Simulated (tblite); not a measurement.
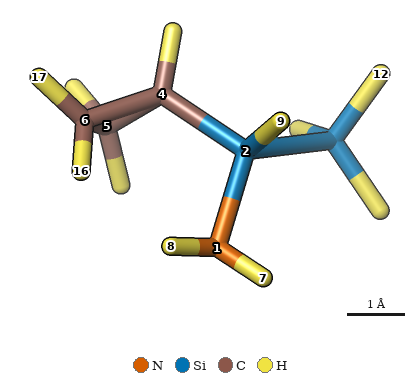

*The input geometry (stick view, seen at a tilt; atoms are numbered from 1 in the order of the input).*

Geometry relaxation of C$_{3}$H$_{11}$NSi$_{2}$ (part 1 of 2)

The run: geometry relaxation of C$_{3}$H$_{11}$NSi$_{2}$, SMILES N[Si@@H]([SiH3])C1CC1. Method and program: GFN2-xTB geometry optimisation, gas phase (tblite 0.8.0).

**Input**
```
{"job": {"kind": "relax", "xc": "GFN2-xTB", "basis": "xTB"}, "charge": 0, "multiplicity": 1}
N     -0.506600     1.350500    -1.333400
Si    -0.642900     0.715000     0.329200
Si    -2.389500    -0.642400     0.481000
C      0.883500    -0.281400     0.683000
C      1.458700    -1.166800    -0.384700
C      2.162400     0.115800     0.016000
H     -1.303200     2.035100    -1.476200
H      0.417300     1.859500    -1.357500
H     -0.832900     1.797400     1.318800
H     -3.466300    -0.153300    -0.423700
H     -2.060200    -2.016400     0.127400
H     -2.860500    -0.597200     1.885400
H      0.913900    -0.742300     1.708100
H      2.011900    -2.078600    -0.104100
H      0.911900    -1.123500    -1.353900
H      2.152800     0.971500    -0.664700
H      3.142400    -0.030900     0.539500
```

The first line tells a small driver script what to run in tblite; the rest is the geometry in Å.

Machine: 1 CPU thread, shared host.

Command:
```bash
OMP_NUM_THREADS=1 python <driver script> task.json out
```

**What the program printed**
```
step      E/eV     max force
  0    -499.64827    1.899
  1    -499.88145    1.064
  2    -499.97012    0.624
  3    -500.00844    0.728
  4    -500.06190    0.412
  5    -500.08744    0.413
  6    -500.11634    0.519
  7    -500.13462    0.522
  8    -500.15089    0.305
  9    -500.16289    0.273
 10    -500.17150    0.194
 11    -500.17666    0.191
 12    -500.18037    0.145
 13    -500.18401    0.158
 14    -500.18717    0.121
 15    -500.18938    0.131
 16    -500.19084    0.094
 17    -500.19208    0.086
 18    -500.19340    0.099
 19    -500.19453    0.085
 20    -500.19525    0.082
 21    -500.19577    0.065
 22    -500.19630    0.057
 23    -500.19686    0.055
 24    -500.19733    0.053
 25    -500.19769    0.047
 26    -500.19805    0.064
 27    -500.19848    0.077
 28    -500.19893    0.058
 29    -500.19930    0.047
 30    -500.19959    0.042
 31    -500.19989    0.059
 32    -500.20027    0.070
 33    -500.20070    0.060
 34    -500.20108    0.042
 35    -500.20136    0.043
 36    -500.20156    0.052
 37    -500.20177    0.057
 38    -500.20202    0.058
 39    -500.20228    0.053
 40    -500.20250    0.043
 41    -500.20266    0.034
 42    -500.20281    0.036
 43    -500.20297    0.044
 44    -500.20314    0.047
 45    -500.20329    0.035
 46    -500.20339    0.020
 47    -500.20346    0.021
 48    -500.20354    0.025
 49    -500.20361    0.023
 50    -500.20366    0.016
 51    -500.20370    0.014
 52    -500.20373    0.020
 53    -500.20379    0.030
 54    -500.20389    0.038
 55    -500.20399    0.033
 56    -500.20406    0.018
 57    -500.20410    0.017
 58    -500.20414    0.017
 59    -500.20420    0.026
 60    -500.20427    0.029
 61    -500.20434    0.020
 62    -500.20437    0.010
 63    -500.20439    0.009
```

**Trajectory as extended XYZ (Å, eV, eV/Å), 28 of the 64 frames kept, from step=0 to step=63**
```
17
Properties=species:S:1:pos:R:3:forces:R:3 step=0 energy=-499.64827
N    -0.5066    1.3505   -1.3334    0.0520   1.3800   1.3030
Si   -0.6429    0.7150    0.3292    0.1700   0.9250  -0.8520
Si   -2.3895   -0.6424    0.4810   -1.3050  -0.4370  -0.0490
C     0.8835   -0.2814    0.6830    0.6480  -0.8000   1.1860
C     1.4587   -1.1668   -0.3847    0.0870   0.7180  -0.7840
C     2.1624    0.1158    0.0160    0.9150  -0.5770   0.2690
H    -1.3032    2.0351   -1.4762    1.5100  -0.9410  -0.1340
H     0.4173    1.8595   -1.3575   -1.4940  -0.4030  -0.4810
H    -0.8329    1.7974    1.3188    0.3350   0.1100   0.0440
H    -3.4663   -0.1533   -0.4237    0.1160  -0.2870   0.3480
H    -2.0602   -2.0164    0.1274   -0.1550  -0.1650   0.0290
H    -2.8605   -0.5972    1.8854   -0.0910  -0.1380  -0.3270
H     0.9139   -0.7423    1.7081    0.2100   0.7210  -0.8800
H     2.0119   -2.0786   -0.1041   -0.7750   0.4520  -0.3650
H     0.9119   -1.1235   -1.3539    0.7270  -0.4780   0.7940
H     2.1528    0.9715   -0.6647    0.0740  -0.4270   0.3340
H     3.1424   -0.0309    0.5395   -1.0230   0.3470  -0.4350
17
Properties=species:S:1:pos:R:3:forces:R:3 step=2 energy=-499.97012
N    -0.5043    1.3835   -1.2884    0.0530  -0.2230   0.5000
Si   -0.6381    0.7342    0.3106   -0.0680  -0.3240   0.5150
Si   -2.4246   -0.6530    0.4786    0.0210  -0.0240  -0.0530
C     0.9015   -0.2947    0.7007   -0.1390   0.3540  -0.2660
C     1.4688   -1.1452   -0.3967    0.1140   0.0140  -0.0090
C     2.1787    0.0991    0.0197   -0.0040   0.1240  -0.0830
H    -1.2611    2.0126   -1.4846   -0.0350   0.2110  -0.3750
H     0.3773    1.8536   -1.3771    0.1680   0.3470  -0.4910
H    -0.8199    1.8020    1.3209    0.3060   0.0820   0.0590
H    -3.4666   -0.1633   -0.4134   -0.3020  -0.1410   0.0270
H    -2.0667   -2.0231    0.1285   -0.1870  -0.1300   0.0290
H    -2.8653   -0.6026    1.8751   -0.1910  -0.1300  -0.0890
H     0.9234   -0.7235    1.6906    0.2540   0.1270   0.1460
H     1.9830   -2.0625   -0.1189   -0.3950   0.0270  -0.2110
H     0.9330   -1.1392   -1.3348    0.2030  -0.2000  -0.0270
H     2.1559    0.9552   -0.6504    0.0640  -0.1780   0.2000
H     3.1181   -0.0210    0.5298    0.1380   0.0630   0.1290
17
Properties=species:S:1:pos:R:3:forces:R:3 step=5 energy=-500.08744
N    -0.4953    1.3987   -1.2249    0.0460   0.2810  -0.2120
Si   -0.6464    0.7188    0.3567   -0.0470   0.2480  -0.0080
Si   -2.4416   -0.6640    0.4712    0.0150  -0.0440  -0.0350
C     0.9055   -0.2746    0.6927    0.1230  -0.0840   0.1180
C     1.4782   -1.1291   -0.4012   -0.1950  -0.1100   0.0430
C     2.1896    0.0987    0.0219    0.0600   0.0580   0.1030
H    -1.2378    2.0118   -1.5266   -0.1120  -0.1500  -0.0340
H     0.3672    1.8786   -1.4381    0.0860  -0.1010  -0.0250
H    -0.7775    1.8143    1.3332    0.1850   0.0790   0.2410
H    -3.5029   -0.1853   -0.4055   -0.2220  -0.1150  -0.0010
H    -2.0930   -2.0417    0.1323   -0.1630  -0.0900   0.0040
H    -2.8922   -0.6215    1.8611   -0.2090  -0.1250   0.0100
H     0.9578   -0.6958    1.6903    0.1660   0.0680   0.0140
H     1.9315   -2.0641   -0.1429    0.0720  -0.3650   0.1670
H     0.9616   -1.1654   -1.3388   -0.0680   0.1430  -0.3260
H     2.1655    0.9421   -0.6334    0.0800   0.3250  -0.2420
H     3.1227   -0.0094    0.5421    0.1820  -0.0190   0.1840
17
Properties=species:S:1:pos:R:3:forces:R:3 step=7 energy=-500.13462
N    -0.4873    1.4230   -1.2059   -0.0320   0.1130  -0.0850
Si   -0.6522    0.7278    0.3794    0.1470   0.3360  -0.3710
Si   -2.4489   -0.6716    0.4649   -0.1120   0.0500   0.0050
C     0.9128   -0.2666    0.6944    0.0720  -0.0510  -0.0290
C     1.4715   -1.1323   -0.4013    0.0690   0.0070  -0.0010
C     2.2003    0.1050    0.0269    0.0090  -0.1230  -0.1260
H    -1.2369    2.0026   -1.5518   -0.1240  -0.1490   0.0460
H     0.3708    1.8854   -1.4715    0.0560  -0.1530   0.1300
H    -0.7412    1.8267    1.3581    0.1120   0.0330   0.2270
H    -3.5384   -0.2059   -0.4010   -0.0440  -0.1350   0.0650
H    -2.1193   -2.0582    0.1344   -0.1180  -0.0350  -0.0130
H    -2.9222   -0.6411    1.8539   -0.1430  -0.1060  -0.0570
H     0.9885   -0.6776    1.6935    0.0830  -0.0030   0.0370
H     1.9080   -2.0882   -0.1440   -0.0090   0.0210   0.1130
H     0.9728   -1.1676   -1.3620    0.0450   0.2220   0.0910
H     2.1772    0.9552   -0.6391    0.1170  -0.0350   0.0080
H     3.1373   -0.0047    0.5612   -0.1290   0.0100  -0.0380
17
Properties=species:S:1:pos:R:3:forces:R:3 step=9 energy=-500.16289
N    -0.4838    1.4447   -1.2033   -0.0460  -0.0820  -0.0250
Si   -0.6471    0.7520    0.3749    0.0770  -0.0240   0.0030
Si   -2.4571   -0.6719    0.4614    0.0430   0.1080   0.0220
C     0.9193   -0.2630    0.6937   -0.0320   0.0650  -0.1110
C     1.4714   -1.1365   -0.4014    0.1420   0.0970   0.0160
C     2.2087    0.1031    0.0220   -0.0300  -0.1070  -0.1000
H    -1.2476    1.9884   -1.5658   -0.1050  -0.0080  -0.0370
H     0.3795    1.8804   -1.4842    0.0580  -0.0260   0.0570
H    -0.7100    1.8359    1.3891    0.0820  -0.0770   0.0580
H    -3.5652   -0.2282   -0.3947    0.0000  -0.0990   0.0440
H    -2.1446   -2.0700    0.1350   -0.0820   0.0840  -0.0080
H    -2.9516   -0.6610    1.8456   -0.0780  -0.0650  -0.0760
H     1.0134   -0.6661    1.6974   -0.0110   0.0210  -0.0580
H     1.8934   -2.1024   -0.1365   -0.0450   0.1970   0.0160
H     0.9821   -1.1529   -1.3715    0.0640   0.1400   0.2260
H     2.1930    0.9613   -0.6430    0.1070  -0.2160   0.0790
H     3.1392   -0.0017    0.5713   -0.1450  -0.0070  -0.1050
17
Properties=species:S:1:pos:R:3:forces:R:3 step=12 energy=-500.18037
N    -0.4862    1.4515   -1.2054   -0.0320  -0.0870   0.0190
Si   -0.6394    0.7636    0.3750   -0.0550  -0.0680   0.0650
Si   -2.4571   -0.6623    0.4613    0.0300   0.0390   0.0100
C     0.9213   -0.2557    0.6871    0.0100   0.0490   0.0080
C     1.4796   -1.1316   -0.4000   -0.0630   0.0160   0.0220
C     2.2136    0.0963    0.0147    0.0320   0.0810   0.0850
H    -1.2606    1.9772   -1.5776    0.0560  -0.0120  -0.0210
H     0.3860    1.8739   -1.4860   -0.0920   0.0050   0.0200
H    -0.6824    1.8320    1.4124    0.0580  -0.0950  -0.0190
H    -3.5815   -0.2510   -0.3872    0.0080  -0.0230  -0.0020
H    -2.1679   -2.0667    0.1343   -0.0170   0.1010  -0.0150
H    -2.9774   -0.6791    1.8338   -0.0380  -0.0140  -0.0160
H     1.0259   -0.6556    1.6913   -0.0580   0.0320  -0.0460
H     1.8834   -2.0958   -0.1290    0.0480  -0.0050   0.0240
H     0.9911   -1.1306   -1.3608   -0.0510   0.0340  -0.0550
H     2.2131    0.9485   -0.6442    0.0580   0.0070  -0.1330
H     3.1314   -0.0024    0.5703    0.1070  -0.0590   0.0540
17
Properties=species:S:1:pos:R:3:forces:R:3 step=14 energy=-500.18717
N    -0.4910    1.4433   -1.2057   -0.0250  -0.0280   0.0180
Si   -0.6401    0.7606    0.3800   -0.0280   0.0540  -0.0840
Si   -2.4538   -0.6536    0.4628   -0.1160  -0.0200   0.0130
C     0.9220   -0.2480    0.6838    0.0500   0.0140   0.0450
C     1.4797   -1.1269   -0.3975   -0.0340   0.0060  -0.0190
C     2.2173    0.0993    0.0176    0.0660   0.0460   0.0150
H    -1.2621    1.9727   -1.5830    0.0680  -0.0550   0.0220
H     0.3809    1.8715   -1.4824   -0.1100  -0.0260   0.0380
H    -0.6682    1.8204    1.4185    0.0320  -0.0210   0.0310
H    -3.5847   -0.2613   -0.3844    0.0070   0.0260  -0.0230
H    -2.1772   -2.0546    0.1325    0.0370   0.0080  -0.0330
H    -2.9895   -0.6866    1.8275   -0.0250   0.0110   0.0250
H     1.0233   -0.6497    1.6844   -0.0360   0.0090   0.0640
H     1.8844   -2.0895   -0.1241    0.0190  -0.0320   0.0030
H     0.9902   -1.1176   -1.3572   -0.0340  -0.0130  -0.0810
H     2.2266    0.9404   -0.6548    0.0510   0.0520  -0.0960
H     3.1352   -0.0083    0.5722    0.0800  -0.0290   0.0600
17
Properties=species:S:1:pos:R:3:forces:R:3 step=16 energy=-500.19084
N    -0.4950    1.4371   -1.2045   -0.0180  -0.0250  -0.0240
Si   -0.6422    0.7611    0.3807    0.0020   0.0050  -0.0120
Si   -2.4584   -0.6498    0.4644   -0.0890  -0.0270   0.0140
C     0.9252   -0.2416    0.6836    0.0310   0.0140   0.0130
C     1.4786   -1.1234   -0.3970    0.0400   0.0200  -0.0230
C     2.2234    0.1031    0.0194    0.0380  -0.0280  -0.0510
H    -1.2606    1.9670   -1.5867   -0.0370  -0.0290   0.0050
H     0.3731    1.8694   -1.4798   -0.0050  -0.0120   0.0250
H    -0.6562    1.8129    1.4252    0.0070   0.0130   0.0390
H    -3.5884   -0.2666   -0.3843   -0.0240   0.0570  -0.0480
H    -2.1816   -2.0478    0.1294    0.0560  -0.0280  -0.0350
H    -2.9998   -0.6913    1.8251   -0.0240   0.0210   0.0500
H     1.0212   -0.6448    1.6844   -0.0130   0.0160   0.0590
H     1.8844   -2.0876   -0.1217   -0.0280   0.0280  -0.0330
H     0.9889   -1.1108   -1.3596    0.0180  -0.0260   0.0090
H     2.2384    0.9381   -0.6656    0.0540  -0.0070   0.0190
H     3.1420   -0.0130    0.5770   -0.0090   0.0070  -0.0070
17
Properties=species:S:1:pos:R:3:forces:R:3 step=19 energy=-500.19453
N    -0.5012    1.4274   -1.2064   -0.0090  -0.0210  -0.0060
Si   -0.6446    0.7603    0.3822   -0.0080  -0.0550   0.0640
Si   -2.4731   -0.6497    0.4674    0.0390   0.0070  -0.0070
C     0.9325   -0.2339    0.6846   -0.0180   0.0030  -0.0340
C     1.4819   -1.1176   -0.3988    0.0030  -0.0120   0.0190
C     2.2335    0.1034    0.0160   -0.0220  -0.0070   0.0150
H    -1.2652    1.9576   -1.5897   -0.0730  -0.0160  -0.0030
H     0.3654    1.8659   -1.4741    0.0330   0.0000   0.0040
H    -0.6442    1.8072    1.4361   -0.0160  -0.0010  -0.0100
H    -3.5956   -0.2629   -0.3913   -0.0160   0.0450  -0.0210
H    -2.1780   -2.0443    0.1217    0.0210   0.0150  -0.0080
H    -3.0132   -0.6927    1.8301   -0.0210   0.0130   0.0110
H     1.0181   -0.6367    1.6900    0.0380   0.0420  -0.0560
H     1.8812   -2.0832   -0.1240   -0.0020  -0.0140  -0.0160
H     0.9901   -1.1078   -1.3609    0.0220   0.0050   0.0280
H     2.2575    0.9356   -0.6731    0.0340  -0.0070   0.0540
H     3.1480   -0.0165    0.5803   -0.0050   0.0040  -0.0330
17
Properties=species:S:1:pos:R:3:forces:R:3 step=21 energy=-500.19577
N    -0.5044    1.4220   -1.2081   -0.0100   0.0050   0.0340
Si   -0.6458    0.7571    0.3848   -0.0140   0.0080  -0.0120
Si   -2.4766   -0.6492    0.4684    0.0060   0.0140  -0.0080
C     0.9339   -0.2315    0.6832   -0.0140  -0.0070  -0.0170
C     1.4834   -1.1163   -0.3985   -0.0130  -0.0240   0.0090
C     2.2358    0.1029    0.0154   -0.0080   0.0120   0.0240
H    -1.2711    1.9528   -1.5896   -0.0050  -0.0450   0.0200
H     0.3639    1.8639   -1.4703   -0.0350  -0.0170   0.0050
H    -0.6423    1.8048    1.4387   -0.0190  -0.0040  -0.0180
H    -3.5977   -0.2577   -0.3952    0.0230   0.0240   0.0160
H    -2.1741   -2.0417    0.1182    0.0030   0.0230   0.0010
H    -3.0183   -0.6915    1.8328   -0.0100   0.0060  -0.0310
H     1.0184   -0.6318    1.6889    0.0500   0.0240  -0.0330
H     1.8808   -2.0821   -0.1257    0.0130  -0.0440   0.0050
H     0.9914   -1.1064   -1.3592    0.0040   0.0100  -0.0130
H     2.2662    0.9343   -0.6724    0.0100   0.0260   0.0160
H     3.1495   -0.0178    0.5789    0.0190  -0.0100   0.0010
17
Properties=species:S:1:pos:R:3:forces:R:3 step=23 energy=-500.19686
N    -0.5079    1.4180   -1.2063   -0.0110   0.0090   0.0330
Si   -0.6479    0.7547    0.3871   -0.0020   0.0380  -0.0340
Si   -2.4789   -0.6476    0.4684   -0.0230   0.0120  -0.0020
C     0.9340   -0.2298    0.6803    0.0130  -0.0110   0.0110
C     1.4841   -1.1171   -0.3976    0.0110  -0.0060  -0.0180
C     2.2371    0.1031    0.0164    0.0210  -0.0030  -0.0160
H    -1.2771    1.9451   -1.5885    0.0160  -0.0430   0.0170
H     0.3604    1.8613   -1.4675   -0.0530  -0.0140   0.0000
H    -0.6421    1.8028    1.4397   -0.0200   0.0020  -0.0080
H    -3.5982   -0.2514   -0.3972    0.0370   0.0120   0.0270
H    -2.1710   -2.0379    0.1153   -0.0080   0.0160   0.0030
H    -3.0239   -0.6902    1.8323   -0.0040   0.0020  -0.0460
H     1.0235   -0.6255    1.6854    0.0300  -0.0100   0.0320
H     1.8809   -2.0846   -0.1269    0.0030  -0.0130   0.0110
H     0.9934   -1.1046   -1.3587    0.0000   0.0020  -0.0250
H     2.2744    0.9351   -0.6698   -0.0130   0.0240  -0.0110
H     3.1520   -0.0194    0.5778    0.0040  -0.0160   0.0270
17
Properties=species:S:1:pos:R:3:forces:R:3 step=26 energy=-500.19805
N    -0.5131    1.4142   -1.2009   -0.0060  -0.0160  -0.0160
Si   -0.6497    0.7543    0.3899    0.0370  -0.0290   0.0440
Si   -2.4830   -0.6445    0.4679    0.0360   0.0110  -0.0030
C     0.9367   -0.2283    0.6784    0.0300  -0.0040   0.0180
C     1.4868   -1.1178   -0.3988    0.0120   0.0170  -0.0090
C     2.2418    0.1026    0.0152    0.0090  -0.0080  -0.0140
H    -1.2844    1.9316   -1.5874   -0.0400  -0.0020  -0.0140
H     0.3518    1.8577   -1.4662    0.0080   0.0160  -0.0200
H    -0.6424    1.8013    1.4416   -0.0200   0.0150   0.0090
H    -3.5971   -0.2432   -0.3973   -0.0010   0.0190  -0.0090
H    -2.1696   -2.0322    0.1122   -0.0160   0.0030  -0.0010
H    -3.0331   -0.6895    1.8269   -0.0160  -0.0020  -0.0030
H     1.0336   -0.6187    1.6853    0.0000  -0.0250   0.0190
H     1.8798   -2.0881   -0.1277   -0.0020   0.0330  -0.0020
H     0.9967   -1.1024   -1.3610    0.0070  -0.0050   0.0000
H     2.2833    0.9380   -0.6682   -0.0180  -0.0160  -0.0080
H     3.1550   -0.0230    0.5802   -0.0190  -0.0070   0.0100
17
Properties=species:S:1:pos:R:3:forces:R:3 step=28 energy=-500.19893
N    -0.5179    1.4099   -1.1982    0.0020  -0.0170  -0.0190
Si   -0.6472    0.7525    0.3942    0.0410  -0.0250   0.0320
Si   -2.4831   -0.6408    0.4672    0.0400   0.0060  -0.0020
C     0.9420   -0.2282    0.6794    0.0080   0.0050   0.0080
C     1.4901   -1.1168   -0.4010   -0.0170   0.0080   0.0200
C     2.2464    0.1015    0.0126   -0.0150   0.0140   0.0330
H    -1.2929    1.9203   -1.5868   -0.0310  -0.0050  -0.0070
H     0.3445    1.8561   -1.4665    0.0080   0.0220  -0.0250
H    -0.6459    1.8016    1.4432   -0.0070   0.0160   0.0160
H    -3.5944   -0.2346   -0.3975   -0.0110   0.0220  -0.0270
H    -2.1700   -2.0270    0.1098   -0.0170  -0.0150  -0.0070
H    -3.0408   -0.6887    1.8215   -0.0190  -0.0020   0.0240
H     1.0409   -0.6173    1.6880   -0.0010  -0.0240  -0.0290
H     1.8796   -2.0874   -0.1279    0.0140   0.0150  -0.0120
H     0.9993   -1.1012   -1.3631    0.0030  -0.0030   0.0120
H     2.2871    0.9390   -0.6684   -0.0040  -0.0260  -0.0020
H     3.1553   -0.0269    0.5835    0.0070   0.0060  -0.0160
17
Properties=species:S:1:pos:R:3:forces:R:3 step=30 energy=-500.19959
N    -0.5215    1.4052   -1.1977    0.0090  -0.0020   0.0000
Si   -0.6428    0.7502    0.3982    0.0010   0.0310  -0.0170
Si   -2.4809   -0.6374    0.4668   -0.0130  -0.0040   0.0040
C     0.9462   -0.2283    0.6809   -0.0140   0.0050   0.0070
C     1.4916   -1.1157   -0.4016   -0.0140  -0.0020   0.0210
C     2.2488    0.1013    0.0125   -0.0090   0.0120   0.0320
H    -1.3009    1.9114   -1.5857    0.0090  -0.0260   0.0150
H     0.3389    1.8561   -1.4675   -0.0230   0.0130  -0.0220
H    -0.6503    1.8026    1.4446    0.0090   0.0070   0.0110
H    -3.5916   -0.2260   -0.3991    0.0150   0.0130  -0.0140
H    -2.1709   -2.0237    0.1075   -0.0190  -0.0180  -0.0090
H    -3.0467   -0.6877    1.8188   -0.0050  -0.0010   0.0100
H     1.0459   -0.6186    1.6886    0.0030  -0.0280  -0.0200
H     1.8813   -2.0856   -0.1287    0.0200  -0.0070  -0.0100
H     1.0011   -1.1004   -1.3636   -0.0040   0.0040   0.0130
H     2.2890    0.9382   -0.6686    0.0030  -0.0110  -0.0010
H     3.1560   -0.0295    0.5846    0.0330   0.0150  -0.0210
```

Cost: the GFN2-xTB geometry optimisation behind this (17 atoms in its input) took 0.53 s of wall time on one thread of Intel Xeon Platinum 8375C, with a peak memory of 0.18 GiB. The machine was shared with other jobs, which can slow a run.
